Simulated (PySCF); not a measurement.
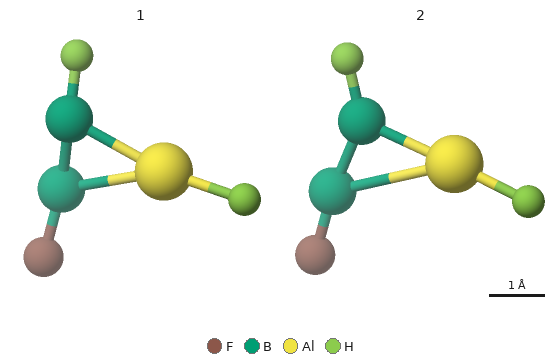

Two geometries of AlB2H2F, drawn at one scale. One is the start of a relaxation, the other its converged end. Style: ball-and-stick. Shown at a tilt.

Method: RKS PBE0-D4/def2-TZVP, density fitting in PySCF 2.14.0. 

Q: Which one is relaxed?

A: Structure 2 is the relaxed one. The energy falls by 0.186 eV in 15 geometry steps. A B atom moves most after the best rigid fit: 0.27 Å. By element the largest moves are B 0.27 Å, Al 0.25 Å, H 0.19 Å, F 0.18 Å. Near-neighbour distances that change, for instance: Al–B 2.197 → 2.554 Å, Al–B 2.012 → 1.953 Å, Al–H 1.630 → 1.586 Å, B–F 1.329 → 1.290 Å. Among the angles between lasting bonds that change: B–B–Al 75.8° → 94.2°, B–B–Al 62.7° → 49.7°, F–B–B 161.2° → 172.7°. Cost: 120 s on 2 threads of AMD EPYC 7B13, on a shared host.
